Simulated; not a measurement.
# GdCu: single-point calculation

GdCu (Pm-3m, 2 atoms in the cell), computed with DFT PBE+U, scalar-relativistic, plane waves, PAW, Ueff = 6 eV on Gd f, spin-polarised.

It belongs to a series of runs on one base structure; here: states of the whole zone by energy, transport at constant relaxation time. Figures and captions count atoms from 1; the log counts them from 0 in places.

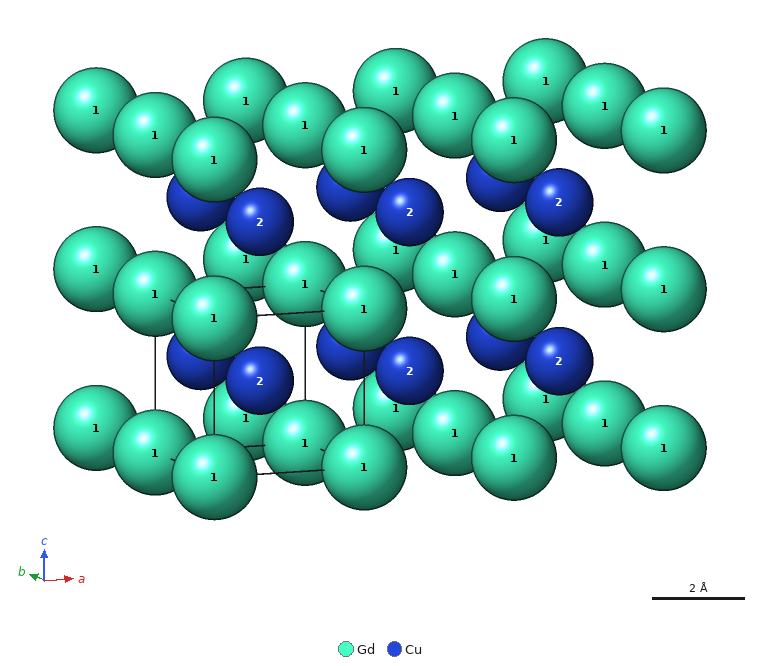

Figure 1. The structure as given in the input (spheres-only view of the cell of the calculation, repeated 3 × 2 × 2, seen slightly off an axis; atoms are numbered from 1 in the order of the input). An atom can appear more than once, as a periodic image.

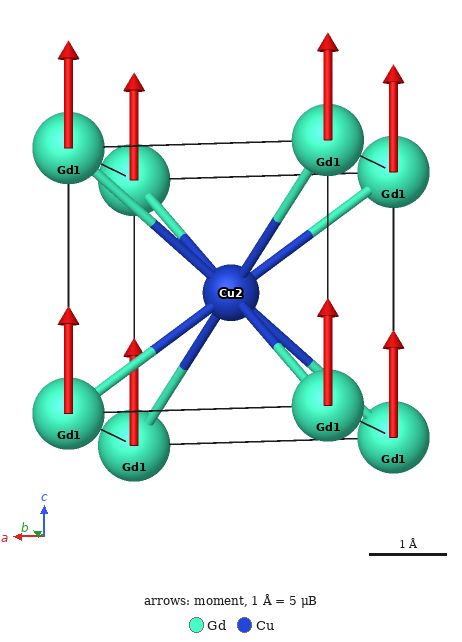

Figure 2. Magnetic moments of the sites as red arrows (ball-and-stick view of the cell of the calculation, seen at an oblique angle; atoms are numbered from 1 in the order of the input); small moments hardly show. The run is collinear, so the axis drawn is arbitrary. Site moments: Gd1 (7.11 μB). They are counted near the atoms and needn't add up to the moment of the cell.

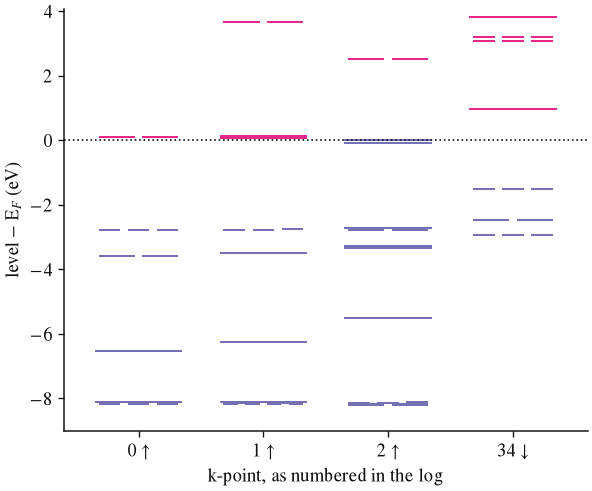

Figure 3. Kohn–Sham levels near the Fermi level (dotted) at the few k-points that the log prints; levels within 0.02 eV of each other stand side by side. The system is metallic on the full mesh.

These pictures come from the run below.

The input
```yaml
crystal:
  lattice:
    - [3.5020015762, 0.0, 0.0]
    - [0.0, 3.5020015762, 0.0]
    - [0.0, 0.0, 3.5020015762]
  atoms:
    - { symbol: Gd, position: [0.0, 0.0, 0.0], spin: 7.82 }
    - { symbol: Cu, position: [0.5, 0.5, 0.5] }
basis:
  ecutwfc: 420
  ecutrho_ratio: 4
kpoints:
  mp_grid: { grid: [8, 8, 8] }
hamiltonian:
  xc: pbe
  hubbard: { sites: [{ species: Gd, l: f, u_eff: 6.0 }] }
scf:
  occupations: { method: gaussian, width: 0.05 }
  lower_state_search: "off"
output:
  forces: true
  stress: true
  eigenvalues: true
  populations: true
  hubbard: { sites: [{ species: Gd, l: f }] }
  states_by_energy: { minimum_broadening: 0.05 }
magnetization:
  spin_polarized: true
checkpoint:
  read: start.run
  write: ck
  compress: false
  write_wavefunctions: false
  write_every: 100000
```

Launch command:
```bash
dft run input.yaml --threads 4 --pin off --max-ram 9216MiB --backend cpu --events-out ev --progress --plain --runs-dir out
```

What the program printed
```
Gd: projections on atomic orbitals take those of the free atom [Kr 4d10] 4f7 5s2 5p6 5d1 6s2, of charge +0.00 (hamiltonian.pseudopotentials.projection_atoms); the dataset's partial waves leave at most 2.5e-4 of an orbital's norm unspanned inside its sphere
Cu: projections on atomic orbitals take those of the free atom [Ne] 3s2 3p6 3d10 4s1, of charge +0.00 (hamiltonian.pseudopotentials.projection_atoms); the dataset's partial waves leave at most 2.0e-6 of an orbital's norm unspanned inside its sphere
Engine: dft, aarch64-unknown-linux-gnu
Pseudopotentials: kind: paw
Pseudopotential: Gd, paw, valence charge 18, recommended cutoff 420 eV (normal), Gd.paw
Pseudopotential: Cu, paw, valence charge 19, recommended cutoff 420 eV (normal), Cu.paw
Functional definition: PBE
  parameter kappa = 0.804
  parameter beta = 0.06672455060314922
  exchange = pbe_x(kappa = kappa, mu = beta*pi^2/3)
  correlation = pbe_c(beta = beta)
Crystal: 2 atoms, lattice volume = 42.949 Å³
Basis set: ecut = 420 eV, 847 PW (Γ), exchange–correlation on 48×48×48 points (8 copies of the dense FFT grid, shifted against one another)
Bands: 27, of which v1, the nominal top of the filled ones, is band 19 counted from 1 (18 counted from 0)
Symmetry: 48 space group operations
Space group: Pm-3m (ITA 221), of the structure as read, at distance tolerance 3.5e-5 Å
Magnetic group: BNS 221.92 (UNI 1594), of the structure as read, at distance tolerance 3.5e-5 Å
k-points: 35 of 512
Non-local potential: Gd, projectors of the file, l = 0: 3, l = 1: 2, l = 2: 2, l = 3: 3
Non-local potential: Cu, projectors of the file, l = 0: 3, l = 1: 2, l = 2: 3, l = 3: 1
PAW form: soft (Blöchl's): semilocal exchange-correlation on the pseudo side does not see the compensation charge
PAW one-centre angular grid: Gd, 590 points (default); XC on 64 Gauss nodes
PAW one-centre angular grid: Cu, 590 points (default); XC on 64 Gauss nodes
Initial density: read from a saved state, or passed on in memory by an earlier SCF of this step, an earlier step, the calling program or the single point that the run made first
Stability of the state it starts from, as read at its close in the collinear treatment: not read negative (Ritz values of 1 − χ₀K, real part plus size of imaginary part, from 0.82 to 0.97, by its mixing steps under the symmetry group of the SCF that read it); its run was given moments
Starting moments: Σ|m| = 7.82 μB on 1 of 2 sites; this step starts from the density that it was given
Initial wavefunctions: pseudopotential atomic-orbital guess
Functional: x = pbe(κ = 0.804, μ = 0.2195149727645171), c = pbe(β = 0.06672455060314922)
iter 1 solved again at ethr=1.03e-8 eV; its pass at ethr=3.10e-3 eV (dr2=3.81e-6 eV) is discarded
SCF iter   1: F=—  HF=-15957.665993 eV  |F-HF|=—  |Δ(HF+E_count)|=         —  Δρ=3.50e-7 (↑3.50e-7 ↓1.33e-7)  dr2=7.12e-11  dr2_m=4.78e-12  M=7.242 μB ∫|m|=7.277 μB  β_m=0.30  ethr=1.03e-8  ⟨swp⟩=4.1  Hψ=13847  notcnv=0
eigensolver tolerance schedule: the retry pair's looser diagonalisation over-reported the residual by 53530.60 of it (diagonalisation noise at 0.22 of the residual, at the tolerance the schedule requests for it); recorded, not acted on — ethr = c·dr2/N_el stays at c = 1.0e-1
preconditioner: auto → Kerker (q_TF=auto, 2.661 Å⁻¹)  [metal: Δε(μ)=0.032 eV  Ē_g=11.580 eV  σ=0.050 eV  W_gap=0.34  n_scr=18 (ndim 8)  ℏωp=29.4 eV  f_vac=0.000  D(μ)=1.14/eV (n_scr^D=6)]
spin=Collinear: Kerker preconditioning applied to the charge; magnetization (m = ρ↑ − ρ↓) channel mixes plain (no charge-response kernel on spin).
SCF iter   2: F=-15957.665993 eV  HF=-15957.665993 eV  |F-HF|=1.18e-10  |Δ(HF+E_count)|=   2.93e-9  Δρ=3.28e-7 (↑3.28e-7 ↓2.46e-7)  dr2=9.11e-11  dr2_m=7.47e-13  M=7.242 μB ∫|m|=7.277 μB  ethr=1.00e-12  ⟨swp⟩=6.4  Hψ=6791  notcnv=0
SCF 1 converged in 2 iterations: F = -15957.665993 eV  dr2 = 9.11e-11
  greatest PAW one-centre occupation: 1.000 electrons in one spin orbital (limit 2), on the Cu atom at site 1 (counted from 0), in its partial waves of l = 0
NSCF: frozen V_eff on 8 k-points
SCF converged after 2 iterations
Magnetization: 7.2422 μB (22.1211 up, 14.8789 down)
Absolute magnetization: 7.2871 μB (∫|ρ↑−ρ↓|, with the PAW one-centre terms)
Spin contamination: 0.0114 ħ² per cell (⟨S²⟩ above its minimum at these occupations)
Per-site moments (μB) at R_I (Å): [(7.108038057676816, 1.2510392107464676), (-0.00978284893158364, 1.2510392107464676)]
Free energy (F): -15957.665993 eV
Harris-Foulkes:  -15957.665993 eV  (|F-HF|=1.18e-10)
Internal energy: -15957.664571 eV  (E = F + TS)
E sigma→0 (E₀):  -15957.665282 eV
Entropy (-TS):   -0.001422 eV (-0.711 meV/atom)
Fermi energy:    14.166812 eV
--- Per-component energies (eV) ---
  E_band       = -434.842042
  E_kinetic    = 704.739909
  E_local      = -6686.773801  (includes V_loc(G=0)·N_el)
  E_nonlocal   = 672.356980
  E_hartree    = 2907.781351
  E_xc         = -323.700167
  E_vxc        = -369.523126  (∫ρ·V_xc dr)
  E_hubbard    = 0.064823  (on-site DFT+U / exact-exchange correction)
  E_vhub       = -20.915749  (the Hubbard potential's part of the band-sum identity)
  E_paw        = -8108.640080  (= ΣΔE_a)
  E_vpaw       = -550.290062  (= ΣTr[D̂ρ^β])
  E_aug_tail   = 0.000307  (compensation charges beyond the density's cutoff)
  E_ewald      = -5123.493893
  E_smearing   = -0.001422  (= −TS)
  E_closure    = 0.000000  (closes the sum)
  Σ components = -15957.665993   (vs F -15957.665993, Δ=0.00e0)
--- Forces (eV/Å), atoms counted from 1 ---
  atom   1  Gd    -0.00000000     0.00000000     0.00000000
  atom   2  Cu     0.00000000     0.00000000    -0.00000000
  max |Σ_I F_I| component: 2.42e-29 eV/Å
--- Stress (GPa, compression-positive) ---
        0.899614       0.000000       0.000000
        0.000000       0.899614       0.000000
        0.000000       0.000000       0.899614
  P = ⅓ Tr σ = 0.8996 GPa (8.996 kbar)
--- Band table (eV; the first three rows and the last of 70) ---
  k-point 0 ↑: bands = ["-98.5433", "-55.9065", "-55.9065", "-55.9065", "-31.3108", "-8.4533", "-8.4533", "-8.4533", "5.9906", "5.9906", "5.9906", "6.0120", "6.0120", "6.0120", "6.0518", "7.6470", "10.5874", "10.5874", "11.3859", "11.3859", "11.3859", "14.2499", "14.2499", "18.7780", "18.7780", "18.7780", "20.3654"]
  k-point 1 ↑: bands = ["-98.5433", "-55.9066", "-55.9065", "-55.9065", "-31.3064", "-8.5308", "-8.4468", "-8.4468", "5.9834", "5.9944", "5.9944", "5.9980", "6.0173", "6.0173", "6.0480", "7.9149", "10.6556", "10.6786", "11.3829", "11.3829", "11.4024", "14.2246", "14.3018", "17.8378", "17.8378", "18.7758", "19.5697"]
  k-point 2 ↑: bands = ["-98.5433", "-55.9069", "-55.9065", "-55.9065", "-31.2958", "-8.7129", "-8.4313", "-8.4313", "5.9661", "5.9667", "5.9982", "5.9982", "6.0354", "6.0354", "6.0389", "8.6596", "10.8290", "10.8777", "11.3783", "11.3783", "11.4424", "14.0675", "14.1556", "16.6734", "16.6734", "18.7703", "18.8527"]
  k-point 34 ↓: bands = ["-98.5508", "-55.9157", "-55.9157", "-55.9157", "-28.0772", "-6.5656", "-6.5656", "-6.5656", "11.2265", "11.2265", "11.2265", "11.6761", "11.6761", "12.6445", "12.6445", "12.6445", "15.1315", "17.2387", "17.2387", "17.2387", "17.3726", "17.3726", "17.3726", "17.9878", "21.7377", "21.7377", "21.7377"]
Occupation matrices written to [file]
--- Löwdin populations: 2 sites ---
  site symbol       q [e]    m [muB]
     0     Gd     18.2296     7.2784
     1     Cu     18.6222    -0.0288
  spilling = 0.004004 (of n_electrons = 37.000000)
--- Occupation matrices: 1 shell (run DFT+U table (all-electron-ortho-atomic); ε = 1.97e-6) ---
  Gd0 f_4F: site group Oh (m-3m)
  Gd0 f_4F up     Tr n = 6.9967  λ = 0.999 0.999 0.999 0.999 1.000 1.000 1.000  [3× z3 0.33 (T1u 1.00) T1u(1.00) | xyz 1.00 (A2u 1.00) A2u(1.00) | 3× z(x2-y2) 0.33 (T2u 1.00) T2u(1.00)]
  Gd0 f_4F dn     Tr n = 0.0184  λ = 0.002 0.002 0.002 0.002 0.004 0.004 0.004  [3× z3 0.33 (T1u 1.00) T1u(1.00) | xyz 1.00 (A2u 1.00) A2u(1.00) | 3× z(x2-y2) 0.33 (T2u 1.00) T2u(1.00)]
  Tr n, λ and their labels are of the run-group-symmetrised matrices; stabiliser: 48 of 96 elements of G0×{1,Θ} (closed), max defect 3.9e-15 at τ = 4.2e-7
```

File populations.tsv
```
# site	symbol	l	j	q_up	q_dn
# orbitals = lowdin
# n_electrons = 37.000000
# spilling = 0.004004
# projection_atom_Gd: [Kr 4d10] 4f7 5s2 5p6 5d1 6s2
# projection_atom_Cu: [Ne] 3s2 3p6 3d10 4s1
0	Gd	0_5S	-	0.981397	0.983552
0	Gd	0_6S	-	0.414998	0.397908
0	Gd	1_5P	-	2.988392	2.980769
0	Gd	2_5D	-	1.371487	1.092060
0	Gd	3_4F	-	6.997716	0.021345
1	Cu	0_3S	-	0.995899	0.995748
1	Cu	0_4S	-	0.461355	0.481053
1	Cu	1_3P	-	2.998225	2.997847
1	Cu	2_3D	-	4.841213	4.850871
```

Summary

```tsv
quantity	value
outcome	converged
space group (tolerance 0.01 Å)	Pm-3m (221)
electrons treated	37
free energy	−15957.6660 eV
Fermi energy	14.167 eV
gap on the k-point mesh	none (metallic)
net moment of the cell	7.24 μB
integrated absolute moment	7.29 μB
pressure	0.90 GPa
largest force (length of the vector)	under 0.001 eV/Å
hardware	4 threads of Arm Neoverse V1, 24 GiB of memory available, shared host
wall time	55 s (CPU time 3.6 min)
peak memory	0.88 GiB
```

DFT+U on an f shell has many self-consistent states, and spin–orbit coupling is left out here.
